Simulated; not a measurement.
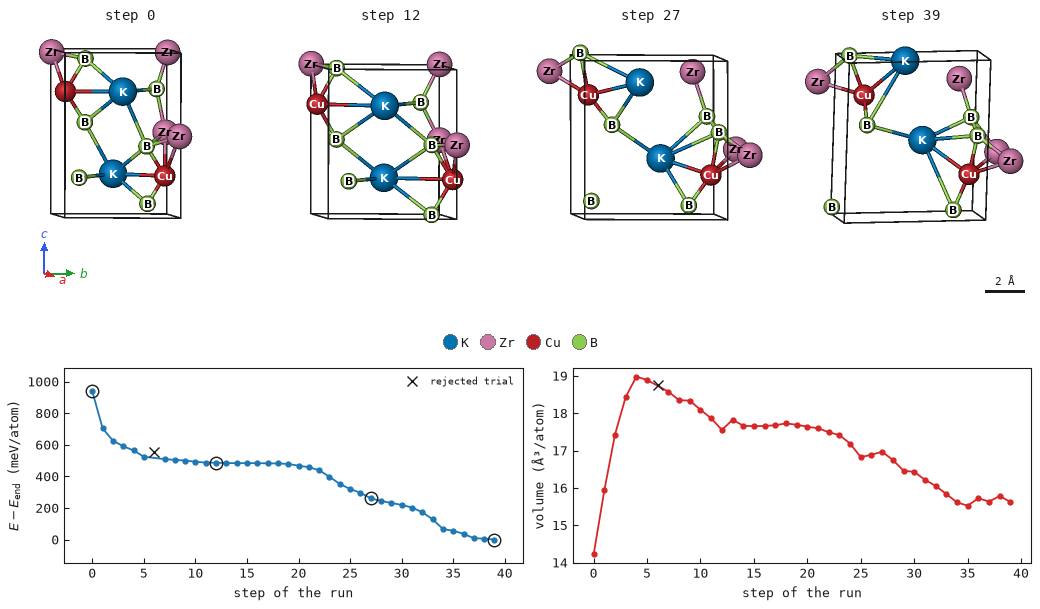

Frames of a relaxation of crystalline KZrCuB3 (a generated structure, set up in P1), marked on the history of the run. A ball-and-stick model of the cell of the calculation, seen from a free direction.

The start is a substituted structure.

These are results of DFT, PAW plane waves, PBEsol, not measurements. Settings: plane-wave cutoff 420 eV; k-point mesh 6 × 3 × 2; occupations fermi dirac; smearing width 0.111 eV; mesh shifted by (0, 0.5, 0); collinear spin; cell and atoms relaxed; force threshold 0.03 eV/Å; at most 40 steps.

What happens along the run?

Answer. The relaxation stopped without meeting its thresholds, so the last structure isn't shown to be converged. It used up its limit of 40 steps. The largest move relative to the cell is that of a K atom, 2.09 Å along [0 −1 2]. By element the largest moves are K 2.09 Å, B 2.05 Å, Zr 1.68 Å, Cu 1.17 Å. Cell: a 3.352 → 3.142 Å (−6.3 %), b 6.096 → 7.427 Å (+21.8 %), c 8.685 → 8.408 Å (−3.2 %), α 90.0° → 86.9°, β 90.0° → 100.6°, γ 74.0° → 77.6°. Volume +9.9 %. Among the contacts that change: K–Zr 7.152 → 3.507 Å, B–K 2.775 → 6.300 Å, B–K 2.762 → 6.283 Å, B–K 2.782 → 5.705 Å. New bonds form: B–Cu (3.91 → 2.07 Å), B–K (5.01 → 2.85 Å), B–Zr (4.02 → 2.40 Å), B–Zr (5.36 → 2.55 Å). Bonds break: B–Cu (1.91 → 3.90 Å), B–K (2.71 → 4.07 Å), B–K (2.73 → 4.72 Å), B–K (2.76 → 6.28 Å). Among the angles between lasting bonds that change: Zr–B–Cu 81.0° → 171.7°, K–B–Cu 175.2° → 96.1°, Zr–B–Cu 77.9° → 130.0°. The space group stays P1 (No. 1). The energy falls by 938 meV per atom in 38 accepted moves (39 points after the start). Largest force component: 6.2 eV/Å at the start, 0.49 eV/Å at the end. Pressure: 19.67 GPa at the start and −0.01 GPa at the end. The line search rejected the trial step at point 6 of the run. The program noted that the starting moments weren't kept. From step 0 to 12: a B atom moves most (0.87 Å), volume +23.4 %, energy −451 meV per atom. From step 12 to 27: Zr and B atoms move most (1.43 Å), volume −3.3 %, energy −225 meV per atom. From step 27 to 39: a K atom moves most (1.26 Å), volume −7.9 %, energy −262 meV per atom.

| step | E − E(0), meV/atom | largest force component, eV/Å | pressure, GPa | volume, Å³/atom | note |
| --- | --- | --- | --- | --- | --- |
| 0 | 0.00 | 6.1723 | 19.67 | 14.220 |  |
| 1 | -233.45 | 1.8830 | 6.41 | 15.935 |  |
| 2 | -311.73 | 0.9473 | 0.70 | 17.430 |  |
| 3 | -346.45 | 0.4961 | -1.42 | 18.435 |  |
| 4 | -373.51 | 0.6924 | -2.20 | 18.979 |  |
| 5 | -413.05 | 0.6718 | -1.07 | 18.889 |  |
| 6 | -385.76 | 2.6840 | 2.69 | 18.751 | rejected |
| 7 | -428.29 | 0.2618 | -0.74 | 18.576 |  |
| 8 | -432.99 | 0.1567 | -0.25 | 18.349 |  |
| 9 | -437.50 | 0.1233 | -0.43 | 18.338 |  |
| 10 | -444.98 | 0.1173 | -0.22 | 18.091 |  |
| 12 | -450.95 | 0.3163 | 0.47 | 17.553 |  |
| 13 | -453.25 | 0.0662 | -0.23 | 17.825 |  |
| 15 | -453.68 | 0.0529 | 0.14 | 17.651 |  |
| 16 | -453.84 | 0.0901 | 0.21 | 17.660 |  |
| 18 | -455.83 | 0.1215 | -0.45 | 17.728 |  |
| 19 | -458.85 | 0.1975 | -0.66 | 17.690 |  |
| 21 | -479.32 | 0.3928 | -1.30 | 17.598 |  |
| 22 | -498.92 | 0.4354 | -0.54 | 17.491 |  |
| 24 | -585.54 | 0.3578 | -1.98 | 17.188 |  |
| 25 | -617.61 | 0.3130 | 0.86 | 16.822 |  |
| 27 | -676.35 | 0.7157 | -0.01 | 16.968 |  |
| 28 | -693.33 | 0.4131 | -0.54 | 16.749 |  |
| 30 | -718.46 | 0.2709 | -0.16 | 16.430 |  |
| 31 | -734.61 | 0.3688 | -0.15 | 16.219 |  |
| 33 | -809.23 | 0.8787 | -0.67 | 15.838 |  |
| 34 | -870.50 | 1.0244 | -0.02 | 15.613 |  |
| 36 | -901.00 | 0.9098 | 0.82 | 15.724 |  |
| 37 | -929.16 | 0.3719 | 0.45 | 15.635 |  |
| 39 | -937.95 | 0.4896 | -0.01 | 15.622 |  |

Run time: the run behind this (12 atoms in its input) lasted 31 min of wall time on 2 threads of Arm Neoverse V1, with a peak memory of 0.8 GiB. Launch command: `dft run input.yaml --threads 2 --pin off --max-ram 4096MiB --backend cpu --events-out ev --progress --plain --runs-dir out`. The host was shared with other jobs. The program was a development build.
